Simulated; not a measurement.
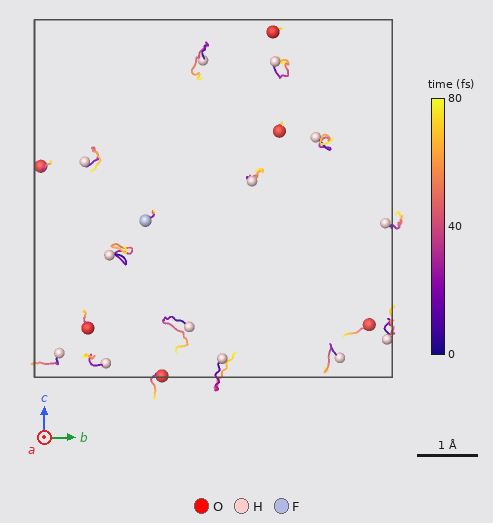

Molecular dynamics of a periodic cell with 6 H2O + 1 HF at 0.994 g/cm³, 80 fs long. It starts from the last geometry of an earlier run, with fresh velocities. Lines trace each atom's path, coloured by time; spheres stand at the starting positions. Seen along the a axis in the simulation cell.

The calculation used an electronic-structure code, DFT r2SCAN-D3(BJ), scalar-relativistic, plane waves, PAW. Settings: plane-wave cutoff 500 eV; k-point mesh 1 × 1 × 1; Fermi-Dirac smearing 0.05 eV; low-accuracy preset; Langevin thermostat (NVT); set temperature 250 K; time step 0.5 fs; friction 0.005 per fs.

Input
```yaml
accuracy: low
crystal:
  lattice:
    - [5.981424, 0.0, 0.0]
    - [0.0, 5.981424, 0.0]
    - [0.0, 0.0, 5.981424]
  atoms:
    - { symbol: O, position: [0.2503368, 0.01777399, 0.59020995] }
    - { symbol: H, position: [0.35629547, 0.14055413, 0.60286702] }
    - { symbol: H, position: [0.24533134, -0.01883203, 0.43130899] }
    - { symbol: O, position: [0.54647707, 0.68484222, 0.68821891] }
    - { symbol: H, position: [0.41813176, 0.78661003, 0.67148911] }
    - { symbol: H, position: [0.58070059, 0.60822876, 0.54864449] }
    - { symbol: O, position: [-0.04531366, 0.66681678, 0.96587516] }
    - { symbol: H, position: [-0.18845982, 0.67266922, 0.88312479] }
    - { symbol: H, position: [-0.04249896, 0.52517171, 1.0524783] }
    - { symbol: O, position: [0.47051243, 0.35650906, 0.00413724] }
    - { symbol: H, position: [0.49156667, 0.43291306, 0.14104298] }
    - { symbol: H, position: [0.45470032, 0.47119067, -0.11355739] }
    - { symbol: O, position: [0.29150064, 0.93608491, 0.14737509] }
    - { symbol: H, position: [0.34291232, 1.06954272, 0.06795822] }
    - { symbol: H, position: [0.18629269, 0.85402072, 0.05451924] }
    - { symbol: O, position: [0.83420494, 1.14919612, 1.13787587] }
    - { symbol: H, position: [0.71003665, 1.19972961, 1.0396074] }
    - { symbol: H, position: [0.85810654, 0.98620251, 1.10617963] }
    - { symbol: F, position: [0.6403839, 0.3104086, 0.43808037] }
    - { symbol: H, position: [0.74244323, 0.20958005, 0.34163416] }
basis:
  ecutwfc: 500.0
kpoints:
  mp_grid: { grid: [1, 1, 1] }
hamiltonian:
  xc: r2scan
  dispersion: d3bj
scf:
  occupations: { method: fermi_dirac, width: 0.05 }
  lower_state_search: "off"
md:
  timestep: 0.5
  n_steps: 160
  ensemble: nvt_langevin
  temperature: 250.0
  initial_velocities: maxwell_boltzmann
  seed: 727801
  friction: 0.005
```

Command:
```bash
dft run input.yaml --threads 1 --pin off --max-ram 3072MiB --backend cpu --events-out ev --progress --plain --runs-dir out
```

Question: Describe the motion.

Answer: Root-mean-square distances from the starting positions over the second half, with the common drift of all atoms taken out: H 0.38 Å, O 0.28 Å, F 0.23 Å. The heavy atoms stay within a fraction of a molecule's size of their starting places; so short a run doesn't tell a liquid from a solid. Over the second half the temperature averages 255 K (spread ±23 K). The potential energy still changes at the end, so equilibrium isn't shown. The potential energy in the second half lies on average 4.9 meV per atom above the first frame.

Limits of the set-up: the program's low-accuracy preset was used; the periodic images lie only 6.0 Å apart, so the values are limited by the cell's size.

The run took 21 min on 1 thread of Arm Neoverse V1, on a shared host, peak memory 0.49 GiB.
